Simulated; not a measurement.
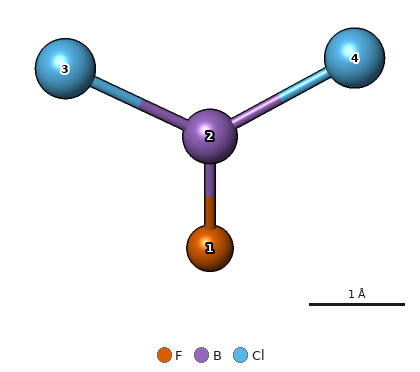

Fig. 1: The input geometry (ball-and-stick view, seen at a tilt; atoms are numbered from 1 in the order of the input).

**Geometry relaxation, with input and output: BCl2F (charge +1)**

BCl2F, charge +1, multiplicity 2, computed with HF/def2-SVP, UHF.

The geometry was optimised with HF/def2-SVP. Figures and captions count atoms from 1; the log counts them from 0 in places.

Input:
```yaml
crystal:
  periodic: [false, false, false]
  atoms:
    - {symbol: F, position_ang: [0.129412, -1.178865, -0.772143]}
    - {symbol: B, position_ang: [0.022162, -0.098638, -0.060153]}
    - {symbol: Cl, position_ang: [-1.546687, 0.356783, 0.562354]}
    - {symbol: Cl, position_ang: [1.450613, 0.860420, 0.249642]}
basis:
  gaussian:
    orbitals: def2-SVP
total_charge: 1
magnetization:
  spin_polarized: true
  initial_magnetization: 1
hamiltonian:
  xc: hf
relax: {}
```

Machine: 1 thread of Intel Xeon @ 2.90GHz (Ice Lake), 176 GiB of memory available, shared host.

Run as:
```bash
dft run molecule.yaml --threads 1 --pin off --max-ram 2610MiB --events-out events.jsonl --progress --plain --runs-dir runs
```

The program's output:
```
The last accepted step is kept in runs//last_step.txt (removed where the run ends without a failure and the disk answers)
Functional definition: HF
  name "HF"
  exchange = exact_x
  correlation = 0
648 factors; integrals over basis functions are off by at most 5.7e-4 eV
mean field evaluation 1: about -28363.0685 eV, gradient 2.9e1 eV
mean field evaluation 2: about -28363.2018 eV, gradient 2.9e1 eV
mean field evaluation 4: about -28366.3203 eV, gradient 1.9e0 eV
mean field evaluation 8: about -28366.3809 eV, gradient 1.8e-1 eV
mean field evaluation 16: about -28366.3821 eV, gradient 1.5e-2 eV
mean field evaluation 32: about -28363.2857 eV, gradient 2.0e1 eV
mean field evaluation 64: about -28366.5981 eV, gradient 3.6e-1 eV
mean field evaluation 96: about -28366.2191 eV, gradient 1.6e-1 eV
mean field evaluation 128: about -28365.7313 eV, gradient 9.1e0 eV
mean field evaluation 160: about -28366.3821 eV, gradient 2.0e-2 eV
mean field -28366.60953385 eV, -1042.4536727906 hartree, gradient 9.9e-6 eV, S^2 0.758727; 7 other end points of the search recorded, 0 dependent functions left out
the calculation of the forces begins
reference -28366.60953385 eV, -1042.4536727906 hartree; 24, 23 occupied and 40, 41 virtual orbitals, 648 factors
relax step   1: F+E_penalty+E_count = -28366.60953385 eV  Δ(F+E_penalty+E_count) = +0.000e0 eV  max|allowed force component| = 4.401e0 eV/Å  Δτ_max = 0.0000 Å  (346 SCF iters, accepted)
these checks for a lower state are left out or cut short: starts, cluster_reference, orbital_swaps, neighbouring_geometries, increment
648 factors; integrals over basis functions are off by at most 4.9e-4 eV
mean field evaluation 192: about -28366.4601 eV, gradient 5.6e-3 eV
mean field -28366.87891279 eV, -1042.4635722840 hartree, gradient 2.0e-5 eV, S^2 0.758124; 1 other end points of the search recorded, 0 dependent functions left out
the calculation of the forces begins
reference -28366.87891279 eV, -1042.4635722840 hartree; 24, 23 occupied and 40, 41 virtual orbitals, 648 factors
relax step   2: F+E_penalty+E_count = -28366.87891279 eV  Δ(F+E_penalty+E_count) = -2.694e-1 eV  max|allowed force component| = 2.841e0 eV/Å  Δτ_max = 0.0551 Å  (109 SCF iters, accepted)
these checks for a lower state are left out or cut short: starts, cluster_reference, orbital_swaps, neighbouring_geometries, increment
648 factors; integrals over basis functions are off by at most 6.1e-4 eV
mean field -28367.08432511 eV, -1042.4711210474 hartree, gradient 1.0e-5 eV, S^2 0.757457; 1 other end points of the search recorded, 0 dependent functions left out
the calculation of the forces begins
reference -28367.08432511 eV, -1042.4711210474 hartree; 24, 23 occupied and 40, 41 virtual orbitals, 648 factors
relax step   3: F+E_penalty+E_count = -28367.08432511 eV  Δ(F+E_penalty+E_count) = -2.054e-1 eV  max|allowed force component| = 5.551e-1 eV/Å  Δτ_max = 0.0780 Å  (84 SCF iters, accepted)
these checks for a lower state are left out or cut short: starts, cluster_reference, orbital_swaps, neighbouring_geometries, increment
648 factors; integrals over basis functions are off by at most 6.2e-4 eV
mean field evaluation 224: about -28367.1003 eV, gradient 1.8e-5 eV
mean field -28367.10032219 eV, -1042.4717089293 hartree, gradient 9.4e-6 eV, S^2 0.757342; 0 other end points of the search recorded, 0 dependent functions left out
the calculation of the forces begins
reference -28367.10032219 eV, -1042.4717089293 hartree; 24, 23 occupied and 40, 41 virtual orbitals, 648 factors
relax step   4: F+E_penalty+E_count = -28367.10032219 eV  Δ(F+E_penalty+E_count) = -1.600e-2 eV  max|allowed force component| = 4.401e-1 eV/Å  Δτ_max = 0.0518 Å  (63 SCF iters, accepted)
these checks for a lower state are left out or cut short: starts, cluster_reference, orbital_swaps, neighbouring_geometries, increment
648 factors; integrals over basis functions are off by at most 6.2e-4 eV
mean field -28367.11329156 eV, -1042.4721855448 hartree, gradient 9.7e-6 eV, S^2 0.757327; 0 other end points of the search recorded, 0 dependent functions left out
the calculation of the forces begins
reference -28367.11329156 eV, -1042.4721855448 hartree; 24, 23 occupied and 40, 41 virtual orbitals, 648 factors
relax step   5: F+E_penalty+E_count = -28367.11329156 eV  Δ(F+E_penalty+E_count) = -1.297e-2 eV  max|allowed force component| = 1.633e-1 eV/Å  Δτ_max = 0.0363 Å  (63 SCF iters, accepted)
these checks for a lower state are left out or cut short: starts, cluster_reference, orbital_swaps, neighbouring_geometries, increment
648 factors; integrals over basis functions are off by at most 6.2e-4 eV
mean field -28367.11389390 eV, -1042.4722076803 hartree, gradient 9.2e-6 eV, S^2 0.757320; 0 other end points of the search recorded, 0 dependent functions left out
the calculation of the forces begins
reference -28367.11389390 eV, -1042.4722076803 hartree; 24, 23 occupied and 40, 41 virtual orbitals, 648 factors
relax step   6: F+E_penalty+E_count = -28367.11389390 eV  Δ(F+E_penalty+E_count) = -6.023e-4 eV  max|allowed force component| = 6.360e-2 eV/Å  Δτ_max = 0.0037 Å  (62 SCF iters, accepted)
these checks for a lower state are left out or cut short: starts, cluster_reference, orbital_swaps, neighbouring_geometries, increment
648 factors; integrals over basis functions are off by at most 6.2e-4 eV
mean field evaluation 256: about -28367.1142 eV, gradient 1.8e-5 eV
mean field -28367.11417188 eV, -1042.4722178960 hartree, gradient 5.7e-6 eV, S^2 0.757315; 0 other end points of the search recorded, 0 dependent functions left out
the calculation of the forces begins
reference -28367.11417188 eV, -1042.4722178960 hartree; 24, 23 occupied and 40, 41 virtual orbitals, 648 factors
relax step   7: F+E_penalty+E_count = -28367.11417188 eV  Δ(F+E_penalty+E_count) = -2.780e-4 eV  max|allowed force component| = 2.442e-2 eV/Å  Δτ_max = 0.0026 Å  (47 SCF iters, accepted)
these checks for a lower state are left out or cut short: starts, cluster_reference, orbital_swaps, neighbouring_geometries, increment
648 factors; integrals over basis functions are off by at most 6.1e-4 eV
mean field -28367.11433989 eV, -1042.4722240704 hartree, gradient 7.0e-6 eV, S^2 0.757310; 0 other end points of the search recorded, 0 dependent functions left out
the calculation of the forces begins
reference -28367.11433989 eV, -1042.4722240704 hartree; 24, 23 occupied and 40, 41 virtual orbitals, 648 factors
relax step   8: F+E_penalty+E_count = -28367.11433989 eV  Δ(F+E_penalty+E_count) = -1.680e-4 eV  max|allowed force component| = 1.711e-2 eV/Å  Δτ_max = 0.0037 Å  (48 SCF iters, accepted)
these checks for a lower state are left out or cut short: starts, cluster_reference, orbital_swaps, neighbouring_geometries, increment
648 factors; integrals over basis functions are off by at most 6.1e-4 eV
mean field -28367.11430212 eV, -1042.4722226823 hartree, gradient 9.3e-6 eV, S^2 0.757313; 0 other end points of the search recorded, 0 dependent functions left out
the calculation of the forces begins
reference -28367.11430212 eV, -1042.4722226823 hartree; 24, 23 occupied and 40, 41 virtual orbitals, 648 factors
relax step   9: F+E_penalty+E_count = -28367.11430212 eV  Δ(F+E_penalty+E_count) = +3.777e-5 eV  max|allowed force component| = 4.559e-2 eV/Å  Δτ_max = 0.0032 Å  (48 SCF iters, rejected (line search))
these checks for a lower state are left out or cut short: starts, cluster_reference, orbital_swaps, neighbouring_geometries, increment
648 factors; integrals over basis functions are off by at most 6.1e-4 eV
mean field -28367.11437406 eV, -1042.4722253260 hartree, gradient 5.9e-6 eV, S^2 0.757309; 0 other end points of the search recorded, 0 dependent functions left out
the calculation of the forces begins
reference -28367.11437406 eV, -1042.4722253260 hartree; 24, 23 occupied and 40, 41 virtual orbitals, 648 factors
relax step  10: F+E_penalty+E_count = -28367.11437406 eV  Δ(F+E_penalty+E_count) = -3.417e-5 eV  max|allowed force component| = 2.928e-3 eV/Å  Δτ_max = 0.0015 Å  (48 SCF iters, accepted)
648 factors; integrals over basis functions are off by at most 6.1e-4 eV
mean field evaluation 288: about -28367.1144 eV, gradient 5.9e-6 eV
mean field evaluation 320: about -28366.8647 eV, gradient 5.3e-1 eV
mean field evaluation 352: about -28366.8626 eV, gradient 3.9e-1 eV
mean field evaluation 384: about -28367.0739 eV, gradient 9.2e-1 eV
```

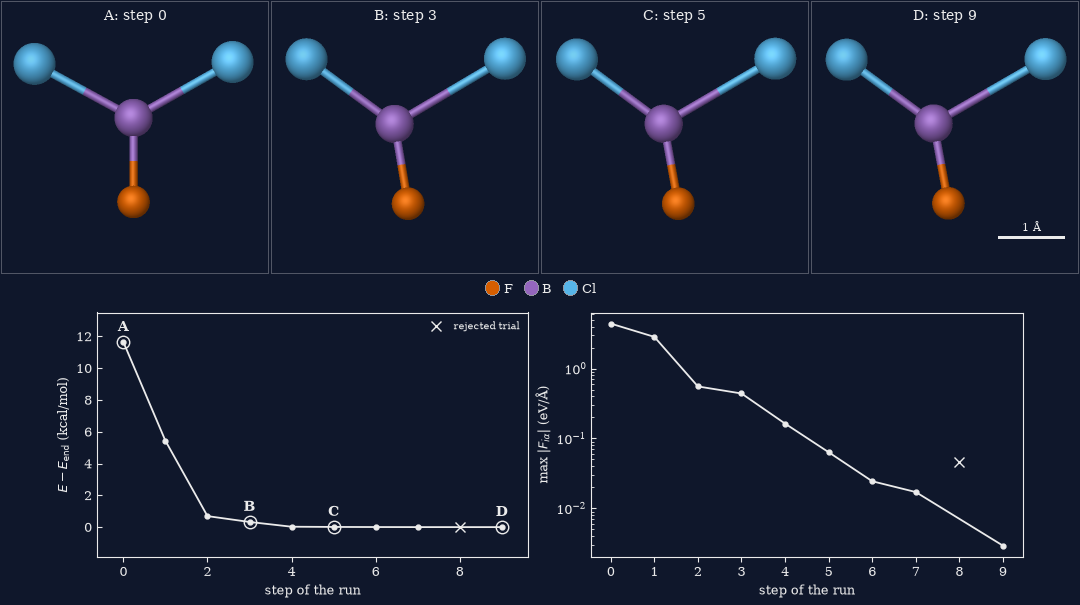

Fig. 2: Frames of the relaxation (ball-and-stick view, seen on its broad side) above the curves, on which the letters mark them (the first geometry is step 0 here and step 1 in the log).

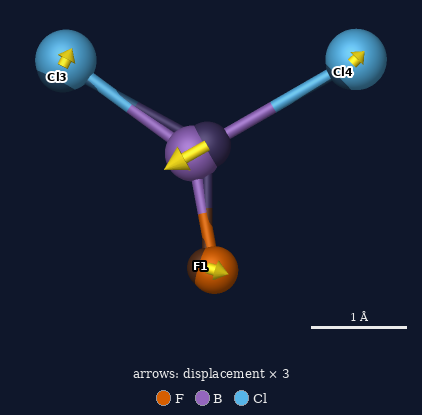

Fig. 3: Start (faint) and end (solid) with the displacements as yellow arrows, magnified 3 times (ball-and-stick view, seen on its broad side). The two geometries are laid on each other by the best rigid fit. Over 9 geometry steps the energy falls by 11.6 kcal/mol. Largest force component: 4.4 eV/Å at the start, 0.0029 eV/Å at the end. The line search rejected the trial step at point 8 (counted from 0) and went back. The atom that moves furthest after the best rigid fit is B2 (0.18 Å). Largest moves by element: B 0.18 Å, F 0.08 Å, Cl 0.07 Å. Among the contacts that change: B2–Cl4 1.748 → 1.984 Å, B2–Cl3 1.748 → 1.673 Å, F1–B2 1.298 → 1.257 Å. Among the angles that change: F1–B2–Cl3 119.1° → 137.2°, F1–B2–Cl4 119.1° → 109.1°, Cl3–B2–Cl4 121.8° → 113.7°. (Atoms are counted from 1 in the order of the input.)

```
mean field -28367.11437406 eV, -1042.4722253260 hartree, gradient 5.9e-6 eV, S^2 0.757309; 4 other end points of the search recorded, 0 dependent functions left out
the calculation of the forces begins
reference -28367.11437406 eV, -1042.4722253260 hartree; 24, 23 occupied and 40, 41 virtual orbitals, 648 factors
Total energy: -28367.11437406 eV, -1042.4722253260 hartree
Atom 0 at     0.207830    -1.184702    -0.793572 Å, force     0.002214     0.000851    -0.000003 eV/Å
Atom 1 at    -0.120933    -0.194818    -0.091629 Å, force     0.001461     0.000311     0.000071 eV/Å
Atom 2 at    -1.521126     0.413607     0.591948 Å, force    -0.002928     0.001064     0.001235 eV/Å
Atom 3 at     1.489730     0.905614     0.272953 Å, force    -0.000747    -0.002226    -0.001303 eV/Å
Dipole moment:     0.453959     0.260323     0.070880 e Å
```

Trajectory as extended XYZ (Å, eV, eV/Å), 10 frames, from step=1 to step=10:
```
4
Properties=species:S:1:pos:R:3:forces:R:3 step=1 energy=-28366.60953
F     0.1294   -1.1789   -0.7721    0.8873   1.4195   0.7181
B     0.0222   -0.0986   -0.0602   -4.4010  -3.1007  -1.0475
Cl   -1.5467    0.3568    0.5624    1.6799   0.3297  -0.1450
Cl    1.4506    0.8604    0.2496    1.8338   1.3514   0.4744
4
Properties=species:S:1:pos:R:3:forces:R:3 step=2 energy=-28366.87891
F     0.1590   -1.1892   -0.7850    0.4771   0.8320   0.4299
B    -0.0147   -0.1362   -0.0764   -2.8412  -1.8660  -0.5894
Cl   -1.5174    0.3925    0.5790    1.0521   0.0881  -0.1665
Cl    1.4287    0.8727    0.2621    1.3120   0.9460   0.3261
4
Properties=species:S:1:pos:R:3:forces:R:3 step=3 energy=-28367.08432
F     0.1697   -1.1980   -0.7944    0.3555   0.1186   0.0189
B    -0.0761   -0.1826   -0.0893   -0.5551  -0.4019  -0.1790
Cl   -1.4918    0.4090    0.5830   -0.1246   0.1842   0.1576
Cl    1.4537    0.9113    0.2805    0.3242   0.0991   0.0025
4
Properties=species:S:1:pos:R:3:forces:R:3 step=4 energy=-28367.10032
F     0.2053   -1.2007   -0.7832   -0.0162   0.2496  -0.0528
B    -0.1149   -0.1766   -0.1232   -0.3559  -0.1930   0.4401
Cl   -1.5195    0.4127    0.6065    0.3707  -0.0822  -0.3056
Cl    1.4846    0.9043    0.2796    0.0014   0.0257  -0.0817
4
Properties=species:S:1:pos:R:3:forces:R:3 step=5 energy=-28367.11329
F     0.2032   -1.1908   -0.7973    0.0134   0.0986   0.0655
B    -0.1153   -0.1974   -0.0934   -0.1633   0.0088   0.0282
Cl   -1.5180    0.4187    0.5940    0.1483  -0.0733  -0.0740
Cl    1.4856    0.9092    0.2765    0.0015  -0.0341  -0.0197
4
Properties=species:S:1:pos:R:3:forces:R:3 step=6 energy=-28367.11389
F     0.2047   -1.1895   -0.7970    0.0073   0.0559   0.0431
B    -0.1186   -0.1988   -0.0929   -0.0636   0.0269   0.0106
Cl   -1.5172    0.4184    0.5934    0.0604  -0.0467  -0.0357
Cl    1.4867    0.9096    0.2762   -0.0041  -0.0361  -0.0181
4
Properties=species:S:1:pos:R:3:forces:R:3 step=7 energy=-28367.11417
F     0.2062   -1.1880   -0.7956    0.0051   0.0169   0.0116
B    -0.1206   -0.1979   -0.0933    0.0010   0.0244   0.0112
Cl   -1.5172    0.4170    0.5931   -0.0064  -0.0174  -0.0083
Cl    1.4872    0.9086    0.2754    0.0003  -0.0239  -0.0145
4
Properties=species:S:1:pos:R:3:forces:R:3 step=8 energy=-28367.11434
F     0.2074   -1.1857   -0.7942    0.0014   0.0076   0.0050
B    -0.1214   -0.1960   -0.0921    0.0171   0.0057  -0.0011
Cl   -1.5200    0.4146    0.5923   -0.0133  -0.0012   0.0024
Cl    1.4895    0.9068    0.2737   -0.0052  -0.0121  -0.0064
4
Properties=species:S:1:pos:R:3:forces:R:3 step=9 energy=-28367.11430 accepted=F
F     0.2062   -1.1856   -0.7939    0.0192   0.0008  -0.0032
B    -0.1186   -0.1946   -0.0919   -0.0456   0.0047   0.0117
Cl   -1.5200    0.4138    0.5918    0.0167  -0.0034  -0.0054
Cl    1.4880    0.9061    0.2736    0.0097  -0.0021  -0.0032
4
Properties=species:S:1:pos:R:3:forces:R:3 step=10 energy=-28367.11437
F     0.2078   -1.1847   -0.7936    0.0022   0.0009   0.0000
B    -0.1209   -0.1948   -0.0916    0.0015   0.0003   0.0001
Cl   -1.5211    0.4136    0.5919   -0.0029   0.0011   0.0012
Cl    1.4897    0.9056    0.2730   -0.0007  -0.0022  -0.0013
```

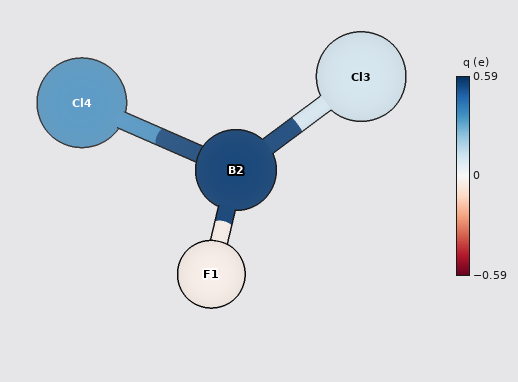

Fig. 4: Mulliken charges, as the colour of each atom (ball-and-stick view, seen at a tilt; atoms are numbered from 1 in the order of the input). By element: F −0.04, B +0.56 and Cl +0.10 to +0.38 e.

Summary:

- outcome: converged
- total energy: −1042.472225 hartree
- basis functions: 64
- largest force: 0.003 eV/Å
- ⟨S²⟩: 0.757
- SCF solution under orbital rotations: stable
- wall time: 20 s
- peak memory: 0.16 GiB
